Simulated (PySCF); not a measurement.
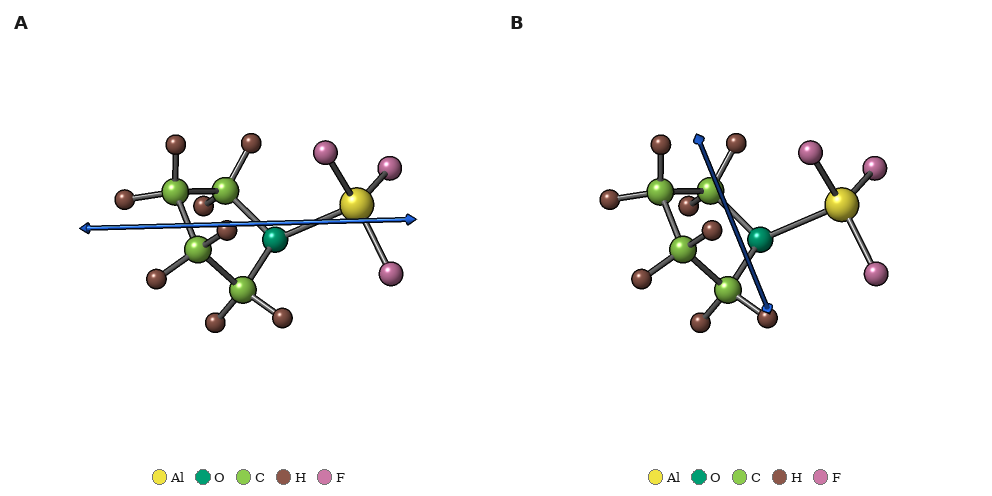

The double arrows show the directions of two transition dipoles from the ground state (lengths mean nothing). The computed structure is the end point of a PBE0-D3(BJ)/def2-SVP optimisation. No frequency run is at hand to confirm it as a minimum. Level of theory: TDDFT B3LYP/def2-SVPD, vertical, gas phase, core orbitals frozen in the response (PySCF 2.14.0).

### One belongs to singlet state 9 and one to singlet state 11. Which is which?

A: state 9, 9.33 eV (133 nm), oscillator strength 0.041, of mixed character, with the largest part HOMO−4 → LUMO (weight 0.37).
B: state 11, 9.43 eV (132 nm), oscillator strength 0.027, mainly HOMO → LUMO+4 (weight 0.55).

Time and hardware: the TDDFT B3LYP/def2-SVPD run behind this (17 atoms in its input) needed 2.5 min on one thread of Intel Xeon at 2.7 GHz, with a peak memory of 1 GiB. The host was shared, so the time is rough.
